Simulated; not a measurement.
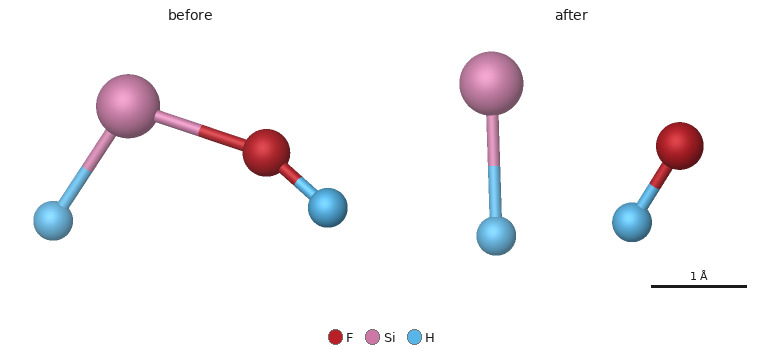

The structure of SiH2F (multiplicity 2) before (left) and after (right) a relaxation, at one scale.

The picture is a ball-and-stick view, seen from a free direction.

Theory: UKS PBE-D4/def2-SVP. Settings: force threshold 0.03 eV/Å; at most 250 steps.

Q: Summarise the run.

A: The largest move after the best rigid fit is that of an H atom, 0.89 Å. Largest moves by element: H 0.89 Å, F 0.38 Å, Si 0.31 Å. Near-neighbour distances that change, for instance: F–Si 1.604 → 2.200 Å, H–Si 2.470 → 2.132 Å, H–Si 1.490 → 1.604 Å, F–H 0.910 → 0.973 Å. Bonds break: F–Si (1.60 → 2.20 Å). Over 12 accepted moves (14 points after the start) the energy falls by 48.6 kcal/mol. Largest force component: 7.7 eV/Å at the start, 0.022 eV/Å at the end. The line search rejected the trial steps at points 11, 13 of the run, counted from 0.

The run behind this (4 atoms in its input) took 8.5 s of wall time on 2 threads of Arm Neoverse V2. Launch command: `dft run in.yaml --threads 2 --pin off --events-out ev --progress --plain --max-ram 4352MiB`. The host was shared with other jobs. The program was a development build.
